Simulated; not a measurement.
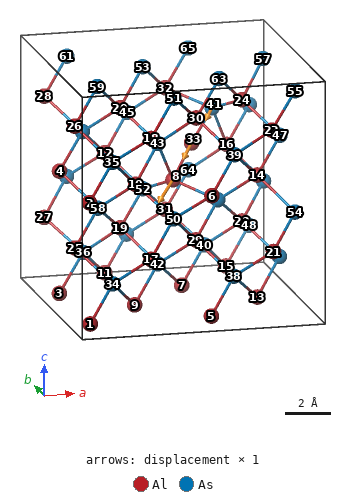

This is a relaxation of a defect cell of composition Al33As32. The starting structure is drawn; orange arrows show the displacements, at their true length.

Style: ball-and-stick. Shown: the cell of the calculation (origin shifted), slightly off an axis.

All numbers below come from DFT, PBEsol, PAW, plane waves. Settings: plane-wave cutoff 420 eV; k-point mesh 1 × 1 × 1; mesh shifted by (0.25, 0.25, 0.25); collinear spin; atoms relaxed in a fixed cell; force threshold 0.03 eV/Å; at most 80 steps.

> Atoms of which element are displaced furthest, and by how much?

Aluminium: up to 1.50 Å, against 0.80 Å for arsenic.

> Describe the change and its energy.

An Al atom moves most: 1.50 Å along [−1 −1 −1]. By element the largest moves are Al 1.50 Å, As 0.80 Å. The lattice vectors keep their values. Near-neighbour distances that change, for instance: Al–As 3.939 → 2.785 Å, Al–As 3.875 → 2.812 Å, As–As 3.254 → 3.927 Å, Al–As 2.229 → 2.878 Å. New bonds form, among them: Al–As (3.08 → 2.52 Å), Al–As (3.11 → 2.53 Å), Al–As (3.11 → 2.54 Å), Al–As (3.87 → 2.81 Å). Among the angles between lasting bonds that change: As–Al–As 121.2° → 89.3°, As–Al–As 120.3° → 89.4°, Al–As–Al 88.1° → 58.3°. The energy falls by 3.209 eV per cell of the calculation in 12 geometry steps. Largest force component: 2.7 eV/Å at the start, 0.011 eV/Å at the end.

Cost: the PBEsol relaxation behind this (65 atoms in its input) took 39 s (wall time) on one NVIDIA H100 GPU, with 4 threads of AMD EPYC 7R13. Launch command: `dft run in.yaml --threads 4 --pin off --max-ram 42750MiB --runs-dir r --events-out ev --progress --plain --backend cuda --devices 0, --max-vram 37GiB`. The host was shared, and the program was a development build.
